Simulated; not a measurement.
# Cd16Te15Se: gaps at several levels of theory

How do gap and band edges of Cd16Te15Se move from rung to rung, and at what price?

Method: DFT PBEsol, scalar-relativistic, plane waves, PAW.

That is the level of the relaxation; later steps name their own.

## (1) Starting point

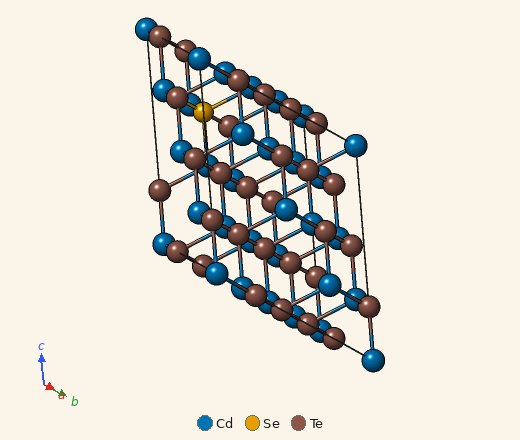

The starting structure, seen slightly off an axis (cadmium blue, selenium amber, tellurium brown). Atoms on the faces are drawn again on the opposite ones.

Structure file:

```cif
data_structure
_symmetry_space_group_name_H-M 'P 1'
_symmetry_Int_Tables_number 1
_cell_length_a 11.0733
_cell_length_b 11.0733
_cell_length_c 11.0733
_cell_angle_alpha 109.471
_cell_angle_beta 109.471
_cell_angle_gamma 109.471
_cell_volume 1045.22
loop_
_atom_site_label
_atom_site_type_symbol
_atom_site_fract_x
_atom_site_fract_y
_atom_site_fract_z
_atom_site_occupancy
Cd1 Cd 0.25000 0.00000 0.75000 1
Cd2 Cd 0.00000 0.25000 0.75000 1
Cd3 Cd 0.50000 0.00000 0.50000 1
Cd4 Cd 0.75000 0.50000 0.75000 1
Cd5 Cd 0.25000 0.25000 0.50000 1
Cd6 Cd 0.50000 0.75000 0.75000 1
Cd7 Cd 0.00000 0.50000 0.50000 1
Cd8 Cd 0.75000 0.00000 0.25000 1
Cd9 Cd 0.50000 0.25000 0.25000 1
Cd10 Cd 0.75000 0.75000 0.50000 1
Cd11 Cd 0.00000 0.00000 0.00000 1
Cd12 Cd 0.25000 0.50000 0.25000 1
Cd13 Cd 0.00000 0.75000 0.25000 1
Cd14 Cd 0.75000 0.25000 0.00000 1
Cd15 Cd 0.50000 0.50000 0.00000 1
Cd16 Cd 0.25000 0.75000 0.00000 1
Se1 Se 0.25000 0.25000 0.75000 1
Te1 Te 0.00000 0.50000 0.75000 1
Te2 Te 0.50000 0.25000 0.50000 1
Te3 Te 0.75000 0.75000 0.75000 1
Te4 Te 0.25000 0.50000 0.50000 1
Te5 Te 0.50000 0.00000 0.75000 1
Te6 Te 0.00000 0.75000 0.50000 1
Te7 Te 0.75000 0.25000 0.25000 1
Te8 Te 0.50000 0.50000 0.25000 1
Te9 Te 0.75000 0.00000 0.50000 1
Te10 Te 0.00000 0.25000 0.00000 1
Te11 Te 0.25000 0.75000 0.25000 1
Te12 Te 0.00000 0.00000 0.25000 1
Te13 Te 0.75000 0.50000 0.00000 1
Te14 Te 0.50000 0.75000 0.00000 1
Te15 Te 0.25000 0.00000 0.00000 1
```

## (2) Probe: one point at the start

input.yaml reads:

```yaml
crystal:
  lattice:
    - [-6.3931589, 6.3931589, -6.3931589]
    - [6.3931589, 6.3931589, 6.3931589]
    - [6.3931589, -6.3931589, -6.3931589]
  atoms:
    - { symbol: Cd, position: [0.25, 0.0, 0.75] }
    - { symbol: Cd, position: [0.0, 0.25, 0.75] }
    - { symbol: Cd, position: [0.5, 0.0, 0.5] }
    - { symbol: Cd, position: [0.75, 0.5, 0.75] }
    - { symbol: Cd, position: [0.25, 0.25, 0.5] }
    - { symbol: Cd, position: [0.5, 0.75, 0.75] }
    - { symbol: Cd, position: [0.0, 0.5, 0.5] }
    - { symbol: Cd, position: [0.75, 0.0, 0.25] }
    - { symbol: Cd, position: [0.5, 0.25, 0.25] }
    - { symbol: Cd, position: [0.75, 0.75, 0.5] }
    - { symbol: Cd, position: [0.0, 0.0, 0.0] }
    - { symbol: Cd, position: [0.25, 0.5, 0.25] }
    - { symbol: Cd, position: [0.0, 0.75, 0.25] }
    - { symbol: Cd, position: [0.75, 0.25, 0.0] }
    - { symbol: Cd, position: [0.5, 0.5, 0.0] }
    - { symbol: Cd, position: [0.25, 0.75, 0.0] }
    - { symbol: Se, position: [0.25, 0.25, 0.75] }
    - { symbol: Te, position: [0.0, 0.5, 0.75] }
    - { symbol: Te, position: [0.5, 0.25, 0.5] }
    - { symbol: Te, position: [0.75, 0.75, 0.75] }
    - { symbol: Te, position: [0.25, 0.5, 0.5] }
    - { symbol: Te, position: [0.5, 0.0, 0.75] }
    - { symbol: Te, position: [0.0, 0.75, 0.5] }
    - { symbol: Te, position: [0.75, 0.25, 0.25] }
    - { symbol: Te, position: [0.5, 0.5, 0.25] }
    - { symbol: Te, position: [0.75, 0.0, 0.5] }
    - { symbol: Te, position: [0.0, 0.25, 0.0] }
    - { symbol: Te, position: [0.25, 0.75, 0.25] }
    - { symbol: Te, position: [0.0, 0.0, 0.25] }
    - { symbol: Te, position: [0.75, 0.5, 0.0] }
    - { symbol: Te, position: [0.5, 0.75, 0.0] }
    - { symbol: Te, position: [0.25, 0.0, 0.0] }
basis:
  ecutwfc: 420
kpoints:
  mp_grid: { grid: [2, 2, 2] }
hamiltonian:
  xc: pbesol
scf:
  occupations: { method: gaussian, width: 0.1 }
output:
  forces: true
  stress: true
  eigenvalues: true
```

Command:

```bash
$ dft run input.yaml --threads 8 --pin off --max-ram 22528MiB --backend cpu --events-out ev --progress --plain --runs-dir out
```

The log of the run (excerpt; [...] marks lines left out):

```text
[...]
SCF converged after 8 iterations
Free energy (F): -239904.084742 eV
[...]
E sigma→0 (E₀):  -239904.084742 eV
Entropy (-TS):   -0.000000 eV (-0.000 meV/atom)
Fermi energy:    8.128468 eV
[...]
--- Forces (eV/Å), atoms counted from 1 ---
  atom   1  Cd     0.36297050     0.36297050     0.36297050
  atom   2  Cd    -0.36297050     0.36297050    -0.36297050
  atom   3  Cd     0.00932471     0.00167544    -0.00167544
  atom   4  Cd    -0.00167544    -0.00932471    -0.00167544
  atom   5  Cd     0.36297050    -0.36297050    -0.36297050
  atom   6  Cd     0.00167544    -0.00932471     0.00167544
  atom   7  Cd     0.00167544     0.00167544    -0.00932471
  atom   8  Cd    -0.00167544    -0.00167544    -0.00932471
[...]
--- Stress (GPa, compression-positive) ---
        1.561105      -0.000000       0.000000
       -0.000000       1.561105      -0.000000
        0.000000      -0.000000       1.561105
  P = ⅓ Tr σ = 1.5611 GPa (15.611 kbar)
--- Band table (eV) ---
[...]
```

Wall time 57 s (8 threads of AMD EPYC (Zen 3), shared host); peak memory 4.5 GiB.

Read-out: pressure 1.6 GPa, largest force 0.63 eV/Å, gap on this mesh 0.73 eV. The gap decides the next run's mesh: 4×4×4 points and a smearing of 0.02 eV.

(Part 1 of 4 ends here.)
